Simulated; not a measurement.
**Geometry relaxation, with input and output: MgPb2S3 (part 1 of 2)**

MgPb2S3 (P6/mmm, 6 atoms in the cell), computed with DFT, r2SCAN+rVV10, plane waves, PAW, no spin polarisation.

The structure was built on a prototype by a generator; it need not be a known phase. The geometry comes from this level: PBEsol. Figures and captions count atoms from 1; the log counts them from 0 in places.

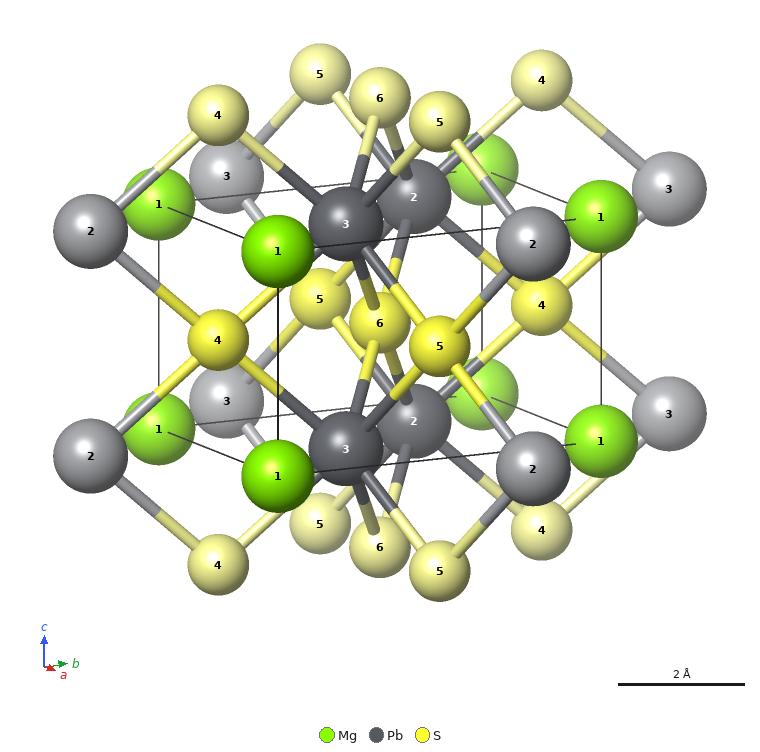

Figure 1. The starting structure (ball-and-stick view of the cell of the calculation, seen slightly off an axis; neighbours outside the cell are drawn fainter; atoms are numbered from 1 in the order of the input). An atom can appear more than once, as a periodic image.

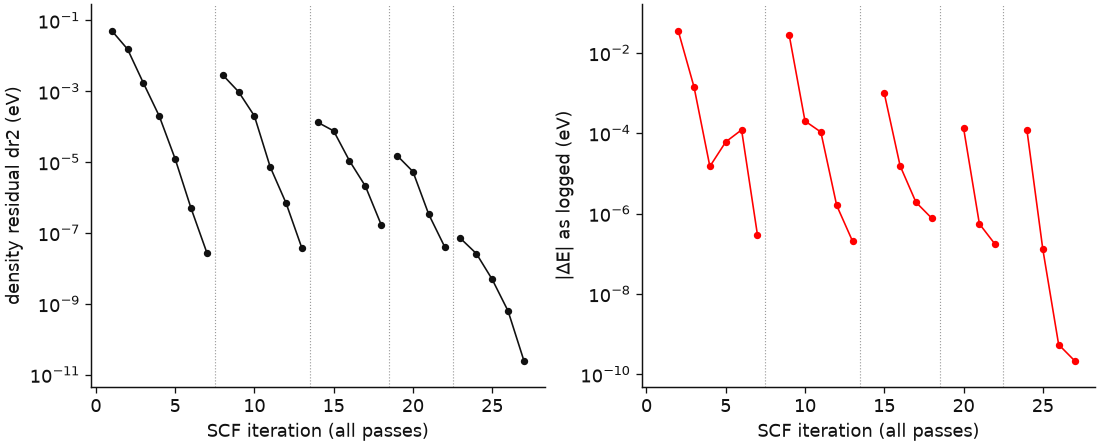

Figure 2. Convergence of the self-consistent field: density residual dr2 and size of the energy change against the SCF iteration. The dotted lines part the SCF passes of the relaxation: geometry steps, rejected trials and re-solves on a re-selected basis. The 5 passes take 4 to 7 iterations each, 27 in all.

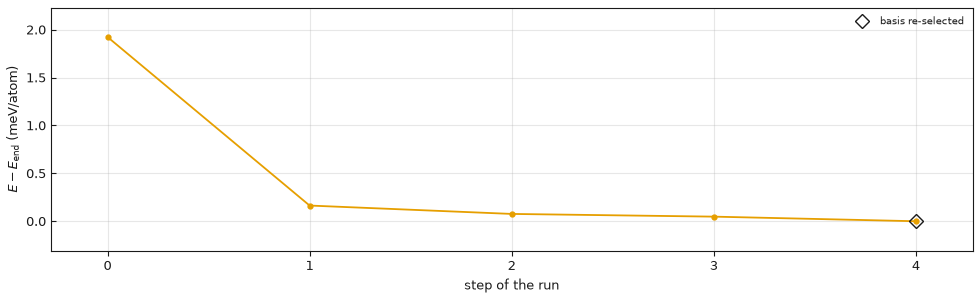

Figure 3. Progress of the relaxation, step by step (the first geometry is step 0 here and step 1 in the log).

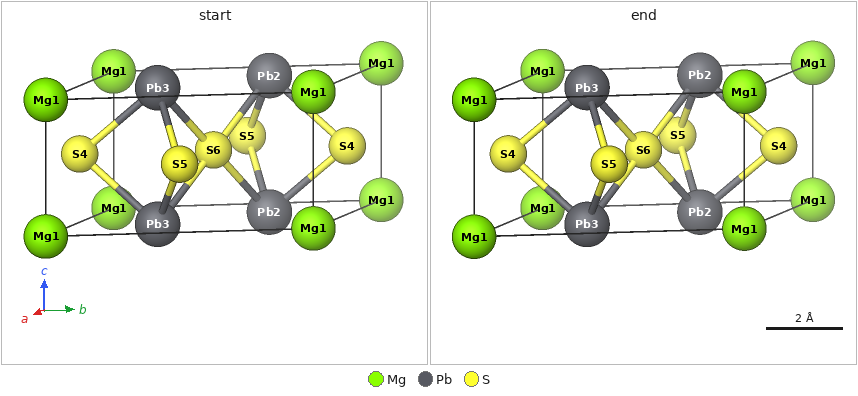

Figure 4. Before (left) and after (right) the relaxation, at one scale (ball-and-stick view of the cell of the calculation, seen slightly off an axis). The atoms keep their places relative to the cell (all moves are under 0.005 Å). The drawn cell changes as follows: a = b 7.328 → 7.400 Å (+1.0 %), c 3.616 → 3.626 Å (+0.3 %); the volume changes by +2.2 %. Among the contacts that change: Pb2–S4 2.783 → 2.802 Å. The space group stays P6/mmm (No. 191). The energy falls by 1.9 meV per atom in 3 geometry steps. All forces vanish by symmetry, so only the cell relaxes. The pressure goes from 0.97 to 0.00 GPa. A last SCF at the same geometry on a re-selected plane-wave basis shifts the energy by next to nothing (0.0 meV per atom). (Atoms are counted from 1 in the order of the input.)

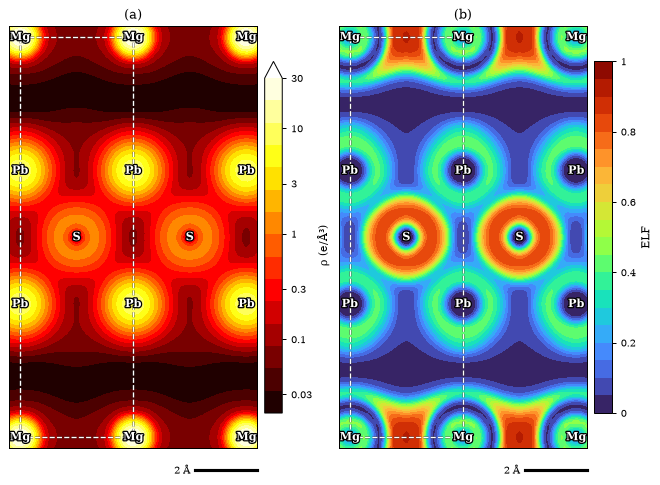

Figure 5. (a) valence electron density; (b) ELF on the (110) plane of the conventional cell. Atoms in the plane: Mg, Pb and S. Pb–S (2.80 Å): ρ at the midpoint is about 0.3 e/Å³; the ELF peaks at about 0.85 in the valence shell of S, 0.8 Å from its nucleus, and drops to about 0.25 between the two atoms. Away from the nuclei the density in this plane falls to 0.02 e/Å³ at its lowest. In a PAW calculation such maps are meaningful between the atoms, not at the nuclei.

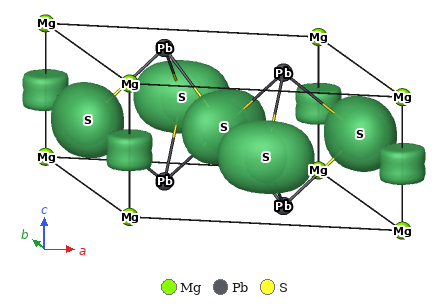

Figure 6. Isosurface of the electron localisation function at 0.8 (green), seen slightly off an axis. Core shells and regions of very low density are left out. Sticks mark near contacts. The outline is the cell set on symmetry axes. Along the contacts the grid gives the following. Pb–S (2.80 Å): the ELF peaks at about 0.85 in the valence shell of S, 0.8 Å from its nucleus, and drops to about 0.25 between the two atoms.

The input that produced these results follows, with the program's output.

The input
```yaml
crystal:
  lattice:
    - [7.3282171304, 0.0, 0.0]
    - [-3.6641085652, 6.3464221994, 0.0]
    - [0.0, 0.0, 3.6157808389]
  atoms:
    - { symbol: Mg, position: [0.0, 0.0, 0.0] }
    - { symbol: Pb, position: [0.3333333333, 0.6666666667, 0.0] }
    - { symbol: Pb, position: [0.6666666667, 0.3333333333, 0.0] }
    - { symbol: S, position: [0.5, 0.0, 0.5] }
    - { symbol: S, position: [0.0, 0.5, 0.5] }
    - { symbol: S, position: [0.5, 0.5, 0.5] }
kpoints:
  mp_grid: { grid: [6, 6, 6] }
hamiltonian:
  xc: r2scan
  dispersion: rvv10
scf:
  occupations: { method: fermi_dirac, width: 0.03 }
relax:
  f_tol: 0.01
  cell: {}
  max_steps: 120
output:
  write_density: true
  write_potential: true
  elf: true
  volumetric_format: npy
```

Launched with:
```bash
dft run input.yaml --threads 2 --pin off --max-ram 2211MiB --backend cpu --events-out ev --progress --plain --runs-dir out
```

Output
```
Engine: dft, aarch64-unknown-linux-gnu
Pseudopotentials: kind: paw
Pseudopotential: Mg, paw, valence charge 10, recommended cutoff 500 eV (meta_gga), Mg.paw
Pseudopotential: Pb, paw, valence charge 14, recommended cutoff 500 eV (meta_gga), Pb.paw
Pseudopotential: S, paw, valence charge 6, recommended cutoff 500 eV (meta_gga), S.paw
Functional definition: r2SCAN+rVV10
  parameter k0 = 0.174
  parameter k1 = 0.065
  parameter a1 = 4.9479
  exchange = r2scan_x(k0 = k0, k1 = k1, a1 = a1)
  correlation = r2scan_c + rvv10(11.95, 0.0093)
Crystal: 6 atoms, lattice volume = 168.163 Å³
Basis set: ecut = 500 eV, 4279 PW (Γ), exchange–correlation on 240×240×120 points (64 copies of the dense FFT grid, shifted against one another)
Bands: 34, of which v1, the nominal top of the filled ones, is band 28 counted from 1 (27 counted from 0)
Symmetry: 24 space group operations
Space group: P6/mmm (ITA 191), of the structure as read, at distance tolerance 5.5e-5 Å
k-points: 28 of 216
Non-local potential: Mg, projectors of the file, l = 0: 3, l = 1: 2, l = 2: 1
Non-local potential: Pb, projectors of the file, l = 0: 2, l = 1: 2, l = 2: 2, l = 3: 2
Non-local potential: S, projectors of the file, l = 0: 2, l = 1: 2, l = 2: 2
PAW form: soft (Blöchl's): semilocal exchange-correlation on the pseudo side does not see the compensation charge
rVV10 density: all electrons in the spheres
PAW frozen core: Mg, regenerated for the run's functional (the file was generated under x = pbe(κ = 0.804, μ = 0.2195149727645171), c = pbe(β = 0.06672455060314922))
PAW frozen core: Pb, regenerated for the run's functional (the file was generated under x = pbe(κ = 0.804, μ = 0.2195149727645171), c = pbe(β = 0.06672455060314922))
PAW frozen core: S, regenerated for the run's functional (the file was generated under x = pbe(κ = 0.804, μ = 0.2195149727645171), c = pbe(β = 0.06672455060314922))
PAW one-centre angular grid: Mg, 302 points (default); XC on 224 Gauss nodes
PAW one-centre angular grid: Pb, 590 points (default); XC on 160 Gauss nodes
PAW one-centre angular grid: S, 302 points (default); XC on 160 Gauss nodes
Initial density: superposition of atomic densities (neutral atoms: chi_scale 0, normalization atom), corrected by the library's trained network
Initial wavefunctions: pseudopotential atomic-orbital guess
Functional: x = r2scan, c = r2scan + rvv10(b = 11.95, C = 0.0093); τ floored in thin density (d = 2e-4 eV/Å³)
SCF iter   1: F=—  HF=-28477.182358 eV  |F-HF|=—  |Δ(HF+E_count)|=         —  Δρ=6.70e-3  dr2=5.17e-2  dr2_τ=7.86e-3  ethr=1.77e-3  ⟨swp⟩=7.7  Hψ=4339  notcnv=0  defer=2
preconditioner: auto → Resta (q_TF=auto, 2.271 Å⁻¹)  ε∞=3.2  [insulator: Δε(μ)=0.147 eV  Ē_g=13.260 eV  σ=0.030 eV  W_gap=0.72  n_scr=32 (ndim 8)  ℏωp=19.8 eV  f_vac=0.000  D(μ)=1.40/eV (n_scr^D=6)  ε∞_Penn≈3.2]
SCF iter   2: F=—  HF=-28477.218190 eV  |F-HF|=—  |Δ(HF+E_count)|=   3.58e-2  Δρ=3.17e-3  dr2=1.55e-2  dr2_τ=3.35e-4  ethr=9.23e-5  ⟨swp⟩=3.3  Hψ=2026  notcnv=0  defer=30
SCF iter   3: F=—  HF=-28477.216773 eV  |F-HF|=—  |Δ(HF+E_count)|=   1.42e-3  Δρ=8.27e-4  dr2=1.71e-3  dr2_τ=1.18e-4  ethr=2.76e-5  ⟨swp⟩=2.7  Hψ=1688  notcnv=0  defer=30
SCF iter   4: F=—  HF=-28477.216788 eV  |F-HF|=—  |Δ(HF+E_count)|=   1.49e-5  Δρ=2.51e-4  dr2=2.00e-4  dr2_τ=4.29e-6  ethr=3.06e-6  ⟨swp⟩=2.6  Hψ=1278  notcnv=0  defer=30
SCF iter   5: F=—  HF=-28477.216849 eV  |F-HF|=—  |Δ(HF+E_count)|=   6.07e-5  Δρ=6.61e-5  dr2=1.25e-5  dr2_τ=2.34e-7  ethr=3.58e-7  ⟨swp⟩=2.0  Hψ=1113  notcnv=0  defer=30
SCF iter   6: F=—  HF=-28477.216970 eV  |F-HF|=—  |Δ(HF+E_count)|=   1.21e-4  Δρ=1.42e-5  dr2=5.09e-7  dr2_τ=1.30e-8  ethr=2.23e-8  ⟨swp⟩=2.0  Hψ=1659  notcnv=0  defer=30
SCF iter   7: F=-28477.216971 eV  HF=-28477.216971 eV  |F-HF|=5.35e-10  |Δ(HF+E_count)|=   2.97e-7  Δρ=3.88e-6  dr2=2.80e-8  dr2_τ=5.37e-10  ethr=1.79e-10  ⟨swp⟩=9.3  Hψ=6977  notcnv=0
SCF 1 converged in 7 iterations: F = -28477.216971 eV  dr2 = 2.80e-8
  greatest PAW one-centre occupation: 1.000 electrons in one spin orbital (limit 2), on the Mg atom at site 0 (counted from 0), in its partial waves of l = 0
relax step   1: F+E_penalty+E_count = -28477.21697065 eV  Δ(F+E_penalty+E_count) = +0.000e0 eV  max|allowed force component| = 2.313e-17 eV/Å  Δτ_max = 0.0000 Å  P = +0.967 GPa  Ω = 168.163 Å³  (7 SCF iters, dr2 threshold 1.00e-7 eV, accepted)
Crystal: 6 atoms, lattice volume = 172.296 Å³
Basis set: ecut = 500 eV, 4363 PW (Γ), exchange–correlation on 240×240×120 points (64 copies of the dense FFT grid, shifted against one another)
rVV10 density: all electrons in the spheres
Initial density: handed on by an earlier stage of this run
Initial wavefunctions: those handed on with the density
iter 1 solved again at ethr=5.08e-6 eV; its pass at ethr=3.10e-3 eV (dr2=2.85e-3 eV) is discarded
SCF iter   1: F=—  HF=-28477.199399 eV  |F-HF|=—  |Δ(HF+E_count)|=         —  Δρ=7.79e-4  dr2=2.91e-3  dr2_τ=8.36e-3  ethr=5.08e-6  ⟨swp⟩=2.6  Hψ=5694  notcnv=0
preconditioner: auto → Resta (q_TF=auto, 2.262 Å⁻¹)  ε∞=3.2  [insulator: Δε(μ)=0.113 eV  Ē_g=13.161 eV  σ=0.030 eV  W_gap=0.55  n_scr=32 (ndim 8)  ℏωp=19.6 eV  f_vac=0.000  D(μ)=1.36/eV (n_scr^D=6)  ε∞_Penn≈3.2]
SCF iter   2: F=—  HF=-28477.227623 eV  |F-HF|=—  |Δ(HF+E_count)|=   2.82e-2  Δρ=5.78e-4  dr2=9.75e-4  dr2_τ=4.81e-5  ethr=5.08e-6  ⟨swp⟩=2.9  Hψ=1894  notcnv=0
SCF iter   3: F=—  HF=-28477.227422 eV  |F-HF|=—  |Δ(HF+E_count)|=   2.01e-4  Δρ=2.72e-4  dr2=2.02e-4  dr2_τ=3.52e-6  ethr=1.74e-6  ⟨swp⟩=2.0  Hψ=1167  notcnv=0
SCF iter   4: F=—  HF=-28477.227529 eV  |F-HF|=—  |Δ(HF+E_count)|=   1.07e-4  Δρ=6.19e-5  dr2=7.31e-6  dr2_τ=1.60e-7  ethr=3.60e-7  ⟨swp⟩=2.2  Hψ=1422  notcnv=0
SCF iter   5: F=—  HF=-28477.227531 eV  |F-HF|=—  |Δ(HF+E_count)|=   1.59e-6  Δρ=1.56e-5  dr2=6.97e-7  dr2_τ=1.85e-8  ethr=1.31e-8  ⟨swp⟩=2.3  Hψ=1443  notcnv=0
SCF iter   6: F=-28477.227531 eV  HF=-28477.227531 eV  |F-HF|=5.24e-9  |Δ(HF+E_count)|=   2.05e-7  Δρ=3.09e-6  dr2=3.72e-8  dr2_τ=8.64e-10  ethr=1.07e-9  ⟨swp⟩=9.6  Hψ=6740  notcnv=0
SCF 2 converged in 6 iterations: F = -28477.227531 eV  dr2 = 3.72e-8
relax step   2: F+E_penalty+E_count = -28477.22753091 eV  Δ(F+E_penalty+E_count) = -1.056e-2 eV  max|allowed force component| = 1.022e-17 eV/Å  Δτ_max = 0.0000 Å  P = -0.143 GPa  Ω = 172.296 Å³  energy of the carried Pulay correction = -3.121e-4 eV  (6 SCF iters, dr2 threshold 6.00e-7 eV, accepted)
Crystal: 6 atoms, lattice volume = 171.998 Å³
Basis set: ecut = 500 eV, 4387 PW (Γ), exchange–correlation on 240×240×120 points (64 copies of the dense FFT grid, shifted against one another)
rVV10 density: all electrons in the spheres
iter 1 solved again at ethr=3.05e-7 eV; its pass at ethr=3.10e-3 eV (dr2=1.71e-4 eV) is discarded
SCF iter   1: F=—  HF=-28477.227081 eV  |F-HF|=—  |Δ(HF+E_count)|=         —  Δρ=2.28e-4  dr2=1.33e-4  dr2_τ=4.04e-4  ethr=3.05e-7  ⟨swp⟩=3.1  Hψ=5779  notcnv=0
preconditioner: auto → Kerker (q_TF=auto, 2.263 Å⁻¹)  [metal: Δε(μ)=0.093 eV  Ē_g=13.164 eV  σ=0.030 eV  W_gap=0.47  n_scr=32 (ndim 8)  ℏωp=19.6 eV  f_vac=0.000  D(μ)=1.36/eV (n_scr^D=6)]
SCF iter   2: F=—  HF=-28477.228069 eV  |F-HF|=—  |Δ(HF+E_count)|=   9.88e-4  Δρ=1.49e-4  dr2=7.63e-5  dr2_τ=4.74e-7  ethr=2.38e-7  ⟨swp⟩=2.7  Hψ=1676  notcnv=0
SCF iter   3: F=—  HF=-28477.228054 eV  |F-HF|=—  |Δ(HF+E_count)|=   1.54e-5  Δρ=4.96e-5  dr2=1.09e-5  dr2_τ=7.74e-7  ethr=1.36e-7  ⟨swp⟩=2.0  Hψ=1333  notcnv=0
SCF iter   4: F=—  HF=-28477.228056 eV  |F-HF|=—  |Δ(HF+E_count)|=   1.91e-6  Δρ=3.01e-5  dr2=2.11e-6  dr2_τ=3.09e-8  ethr=1.95e-8  ⟨swp⟩=1.9  Hψ=1086  notcnv=0
SCF iter   5: F=-28477.228056 eV  HF=-28477.228056 eV  |F-HF|=2.02e-8  |Δ(HF+E_count)|=   7.61e-7  Δρ=8.73e-6  dr2=1.71e-7  dr2_τ=6.01e-9  ethr=6.47e-10  ⟨swp⟩=7.8  Hψ=6905  notcnv=0
SCF 3 converged in 5 iterations: F = -28477.228056 eV  dr2 = 1.71e-7
relax step   3: F+E_penalty+E_count = -28477.22805628 eV  Δ(F+E_penalty+E_count) = -5.254e-4 eV  max|allowed force component| = 1.253e-17 eV/Å  Δτ_max = 0.0000 Å  P = +0.013 GPa  Ω = 171.998 Å³  energy of the carried Pulay correction = -2.858e-4 eV  (5 SCF iters, dr2 threshold 3.62e-7 eV, accepted)
Crystal: 6 atoms, lattice volume = 171.937 Å³
rVV10 density: all electrons in the spheres
iter 1 solved again at ethr=3.72e-8 eV; its pass at ethr=3.10e-3 eV (dr2=2.08e-5 eV) is discarded
```

Cost: the r2SCAN+rVV10 relaxation behind this (6 atoms in its input) took 76 s of wall time on 2 threads of Arm Neoverse V1, with a peak memory of 1.1 GiB. The host was shared with other jobs. The program was a development build.
